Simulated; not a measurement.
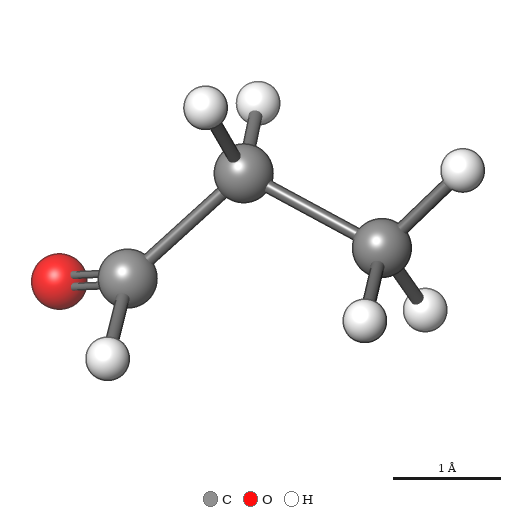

The picture shows the input geometry.

Input file:

```yaml
crystal:
  periodic: [false, false, false]
  atoms:
    - {symbol: C, position_ang: [-0.699760, 0.546031, 0.734795]}
    - {symbol: C, position_ang: [0.018319, -0.616060, 0.059532]}
    - {symbol: C, position_ang: [0.913323, -0.143107, -1.045887]}
    - {symbol: O, position_ang: [0.888688, -0.545299, -2.175931]}
    - {symbol: H, position_ang: [-1.282979, 0.197728, 1.588380]}
    - {symbol: H, position_ang: [0.010075, 1.292747, 1.100235]}
    - {symbol: H, position_ang: [-1.381830, 1.042841, 0.041613]}
    - {symbol: H, position_ang: [-0.679231, -1.351735, -0.344954]}
    - {symbol: H, position_ang: [0.658482, -1.124136, 0.792524]}
    - {symbol: H, position_ang: [1.637914, 0.649789, -0.747406]}
basis:
  gaussian: {orbitals: "6-31G*"}
hamiltonian: {xc: {name: revPBE}, dispersion: d3bj}
md: {timestep: 0.5 fs, n_steps: 50, ensemble: nvt_langevin, temperature: 1000, initial_velocities: maxwell_boltzmann, friction: 0.01, seed: 397}
```

Command:

```sh
dft run in.yaml --threads 4 --pin off --events-out ev --progress --plain --max-ram 10444MiB
```

Result (its end):

```
mean field -5253.08538386 eV, -193.0473271878 hartree, gradient 1.5e-5 eV, S^2 0.000000; 1 other end points of the search recorded, 0 dependent functions left out
the calculation of the forces begins
reference -5253.08540734 eV, -193.0473280505 hartree; 16, 16 occupied and 56, 56 virtual orbitals, 900 factors
md step    50: t =    25.00 fs  T =   586.4 K  F+E_penalty+E_count = -5253.49459111 eV  E_kin = 0.758033 eV  (48 SCF iters, 3 dispersion substeps)
Total energy: -5253.49461458 eV, -193.0623661394 hartree
Atom 0 at    -0.593004     0.651271     0.993784 Å, force    -0.415513    -0.972080    -1.846763 eV/Å
Atom 1 at    -0.084995    -0.612978    -0.021241 Å, force     1.819719     0.495289     3.057600 eV/Å
Atom 2 at     0.788312    -0.163738    -1.156541 Å, force    -0.650975     2.122688    -4.574036 eV/Å
Atom 3 at     0.967785    -0.587380    -2.349450 Å, force    -0.537098    -0.375818     3.500585 eV/Å
Atom 4 at    -0.950535     0.345835     2.028697 Å, force     0.651283    -0.011386    -1.079795 eV/Å
Atom 5 at     0.245085     1.377212     1.020429 Å, force    -0.177639    -0.205603     0.358589 eV/Å
Atom 6 at    -1.467515     1.193978     0.481312 Å, force     0.958316    -0.721905     0.506530 eV/Å
Atom 7 at    -0.831895    -1.337694    -0.231187 Å, force    -1.310345    -0.572299    -0.823385 eV/Å
Atom 8 at     0.659971    -1.295272     0.552072 Å, force    -0.711704     0.956649    -0.011317 eV/Å
Atom 9 at     1.096628     0.938875    -1.092635 Å, force     0.373956    -0.715536     0.911992 eV/Å
Dipole moment:    -0.190758     0.110571     0.599969 e Å
```

The calculation finished and met its thresholds.

The run behind this (10 atoms in its input) took 23 s of wall time on 4 threads of Arm Neoverse V2. The host was shared, so the time is rough. The program was a development build.
